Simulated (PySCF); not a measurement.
**C3H4F2 (SMILES C/C(F)=C/F): MP2/6-31G(d,p) (spherical functions)**

Aim: the vertical ionisation energy of C3H4F2 at MP2/6-31G** (spherical functions), from 2 runs. Input form: a Python script.

The results are computed with PySCF 2.14.0.

## Step 1: The system as given

The species is C3H4F2 (9 atoms), meant as a singlet with charge 0. SMILES: `C/C(F)=C/F`. Geometry: relaxed at PBE0-D4/def2-TZVP.

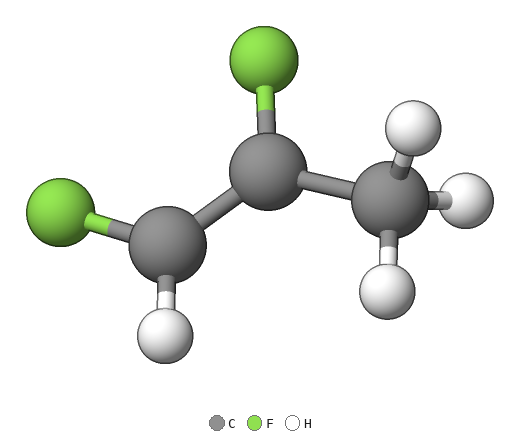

Viewed from a chosen angle; carbon grey, fluorine green, hydrogen white.

## Step 2: A single-point energy at MP2/6-31G(d,p) (spherical functions)

input.py reads:

```python
from pyscf import gto, mp

mol = gto.M(
    atom='''
C      0.766000    -0.538500     0.678800
C      0.118800     0.302000    -0.350000
F      0.973700     0.962100    -1.142100
C     -1.184900     0.440400    -0.533100
F     -1.690600     1.221500    -1.488200
H      1.405700    -1.291600     0.210700
H      1.392600     0.072900     1.333800
H      0.016700    -1.045800     1.286400
H     -1.924000    -0.065400     0.072700
''',
    basis='6-31g**',
    charge=0,
    max_memory=1860,
    verbose=3,
)

mf = mol.RHF()
mf.conv_tol = 1e-10
mf.kernel()
if not mf.converged:
    mf = mf.newton().run(mf.mo_coeff, mf.mo_occ)

pt = mp.MP2(mf, frozen=5).run()
e_final = pt.e_tot
print('E(%s) = %.9f' % ('MP2', e_final))
```

Launch:

```console
$ OMP_NUM_THREADS=1 python input.py
```

What it wrote:

```text
converged SCF energy = -314.770509163067
E(RMP2) = -315.508400975375  E_corr = -0.737891812308374
E(SCS-RMP2) = -315.491310160441  E_corr = -0.720800997374506
E(MP2) = -315.508400975
```

Run time: 2.5 s. Hardware: 1 thread of Arm Neoverse V1, shared host; peak memory 0.22 GiB.

## Step 3: The doublet cation

run.py reads:

```python
from pyscf import gto, mp

mol = gto.Mole()
mol.atom = '''
C        0.766000      -0.538500       0.678800
C        0.118800       0.302000      -0.350000
F        0.973700       0.962100      -1.142100
C       -1.184900       0.440400      -0.533100
F       -1.690600       1.221500      -1.488200
H        1.405700      -1.291600       0.210700
H        1.392600       0.072900       1.333800
H        0.016700      -1.045800       1.286400
H       -1.924000      -0.065400       0.072700
'''
mol.charge = 1
mol.spin = 1
mol.basis = '6-31g**'
mol.verbose = 3
mol.max_memory = 1860
mol.build()

mf = mol.UHF()
mf.conv_tol = 1e-10
mf.kernel()
if not mf.converged:
    mf = mf.newton().run(mf.mo_coeff, mf.mo_occ)

pt = mp.MP2(mf, frozen=5).run()
etot = pt.e_tot
print('E = %.10f Eh' % etot)
```

Launch:

```console
$ OMP_NUM_THREADS=1 python run.py
```

What it wrote:

```text
converged SCF energy = -314.454091302784  <S^2> = 0.75529388  2S+1 = 2.0052869
E(UMP2) = -315.162140811745  E_corr = -0.708049508961475
E(SCS-UMP2) = -315.143694462638  E_corr = -0.689603159854039
E = -315.1621408117 Eh
```

Wall time 4.5 s (1 thread of Arm Neoverse V1, shared host); peak memory 0.23 GiB.

## Step 4: Results

Level: MP2/6-31G** (spherical functions), 5 core orbitals frozen.

| quantity | value |
| --- | --- |
| singlet C3H4F2: total energy | -315.50840 Eh |
| singlet C3H4F2: dipole moment (Hartree–Fock density) | 3.07 D |
| singlet C3H4F2: HOMO energy (Hartree–Fock orbitals) | -9.85 eV |
| singlet C3H4F2: LUMO energy (Hartree–Fock orbitals) | 5.23 eV |
| singlet C3H4F2: HOMO–LUMO gap (Hartree–Fock orbitals) | 15.08 eV |
| singlet C3H4F2: correlation energy (5 core orbitals frozen) | -737.9 mEh |
| doublet cation: total energy | -315.16214 Eh |
| doublet cation: HOMO energy (Hartree–Fock orbitals) (highest over α and β) | -19.09 eV |
| doublet cation: LUMO energy (Hartree–Fock orbitals) (lowest over α and β) | -7.41 eV |
| doublet cation: correlation energy (5 core orbitals frozen) | -708.0 mEh |
| doublet cation: ⟨S²⟩ of the reference determinant | 0.755 |
| vertical ionisation energy (to the doublet cation) | 9.422 eV |

Removing an electron at fixed nuclei costs 9.42 eV (909 kJ/mol). Mulliken charges (singlet C3H4F2) of the mean-field density run from -0.43 on F3 to +0.42 on C2; they depend strongly on the basis. Mulliken charges (doublet cation) of the mean-field density run from -0.47 on C1 to +0.61 on C2.
